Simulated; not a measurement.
**Ag2Cl3: a trial structure relaxed**

Where does Ag2Cl3 go from the start given, tetradymite type (R-3m, No. 166)?

Method: DFT PBE, scalar-relativistic, plane waves, PAW.

2 further runs of the same task are left out: 1 that didn't finish, 1 set aside as unsound or not needed.

## Step 1: The system as given

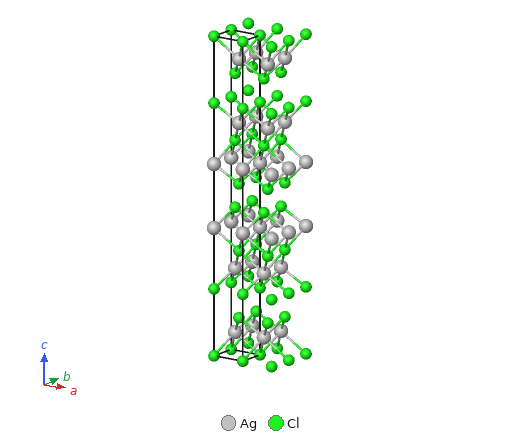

The starting structure, seen slightly off an axis (silver light grey, chlorine green). 2×2×1 cells are drawn. Atoms on the faces are drawn again on the opposite ones. The cell drawn here is the conventional one.

As a file:

```
Ag Cl
1.0
     1.93124    1.11500    8.95230
    -1.93124    1.11500    8.95230
     0.00000   -2.23001    8.95230
Ag Cl
2 3
Direct
  0.40000 0.40000 0.40000
  0.60000 0.60000 0.60000
  0.00000 0.00000 0.00000
  0.20950 0.20950 0.20950
  0.79050 0.79050 0.79050
```

## Step 2: A first look at the start

File input.yaml:

```yaml
crystal:
  lattice:
    - [1.9312449613, 1.1150047983, 8.9523000306]
    - [-1.9312449613, 1.1150047983, 8.9523000306]
    - [0.0, -2.2300095966, 8.9523000306]
  atoms:
    - { symbol: Ag, position: [0.4, 0.4, 0.4] }
    - { symbol: Ag, position: [0.6, 0.6, 0.6] }
    - { symbol: Cl, position: [0.0, 0.0, 0.0] }
    - { symbol: Cl, position: [0.2095, 0.2095, 0.2095] }
    - { symbol: Cl, position: [0.7905, 0.7905, 0.7905] }
basis:
  ecutwfc: 420
kpoints:
  mp_grid: { grid: [6, 6, 6] }
hamiltonian:
  xc: pbe
scf:
  occupations: { method: gaussian, width: 0.1 }
  lower_state_search: "off"
output:
  forces: true
  stress: true
  eigenvalues: true
```

The run is started by

```console
dft run input.yaml --threads 1 --pin off --max-ram 2560MiB --backend cpu --events-out ev --progress --plain --runs-dir out
```

The log of the run, shortened:

```text
Warning: RAYON_NUM_THREADS=1 ignored (pool sized by the plan → 1); use --threads N
[...]
Pseudopotentials: kind: paw
Pseudopotential: Ag, paw, valence charge 19, recommended cutoff 420 eV (normal), Ag.paw
Pseudopotential: Cl, paw, valence charge 7, recommended cutoff 420 eV (normal), Cl.paw
Functional definition: PBE
[...]
Crystal: 5 atoms, lattice volume = 115.664 Å³
Basis set: ecut = 420 eV, 2279 PW (Γ), FFT grids on a1−a3, a2−a3, a3, exchange–correlation on 54×54×128 points (8 copies of the dense FFT grid, shifted against one another)
Bands: 36, of which v1, the nominal top of the filled ones, is band 30 counted from 1 (29 counted from 0)
Symmetry: 12 space group operations
[...]
SCF converged after 9 iterations
Free energy (F): -18421.089102 eV
[...]
E sigma→0 (E₀):  -18421.068834 eV
Entropy (-TS):   -0.040536 eV (-8.107 meV/atom)
Fermi energy:    5.709709 eV
[...]
--- Forces (eV/Å), atoms counted from 1 ---
  atom   1  Ag     0.00000000     0.00000000     0.41646571
  atom   2  Ag     0.00000000    -0.00000000    -0.41646571
  atom   3  Cl     0.00000000     0.00000000    -0.00000000
  atom   4  Cl     0.00000000    -0.00000000     0.92765490
  atom   5  Cl     0.00000000     0.00000000    -0.92765490
[...]
--- Stress (GPa, compression-positive) ---
       -1.471599       0.000000       0.000000
        0.000000      -1.471599      -0.000000
        0.000000      -0.000000      -2.987394
  P = ⅓ Tr σ = -1.9769 GPa (-19.769 kbar)
--- Band table (eV; the first three rows and the last of 32) ---
[...]
```

Run time: 8.2 s. Hardware: 1 thread of Arm Neoverse V1, shared host; peak memory 0.39 GiB.

Read-out: pressure -2.0 GPa, largest force 0.93 eV/Å, gap on this mesh none (metal). With stress or forces this large, a rough relaxation on a coarse mesh goes ahead of the careful one.

[end of part 1 of 3]
